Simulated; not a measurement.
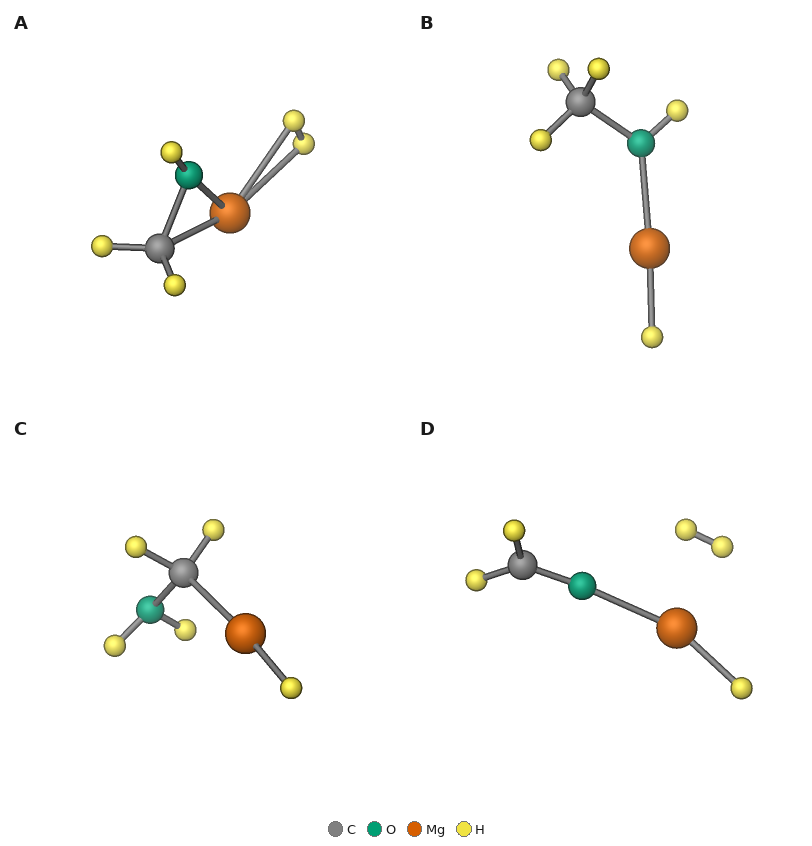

4 stationary structures of one formula. Charge +1, singlet. Geometries: PBE0-D4/def2-TZVP. Electronic energies: B3LYP-D4/def2-TZVPP, without zero-point energy. No frequency run is at hand to confirm each as a minimum. Each is one conformer, not always the lowest.

### Rank them by energy, lowest first.

B is lowest (Cs); D lies 113.6 kJ/mol above it, A lies 171.7 kJ/mol above it (Cs), C lies 227.1 kJ/mol above it (Cs).

Timing: 4 timed runs behind this (B3LYP-D4/def2-TZVPP; inputs of 8 atoms) needed 1.4 s of wall time each, on 2 threads of Intel Xeon Platinum 8488C. The hosts were shared with other jobs. The program was a development build.
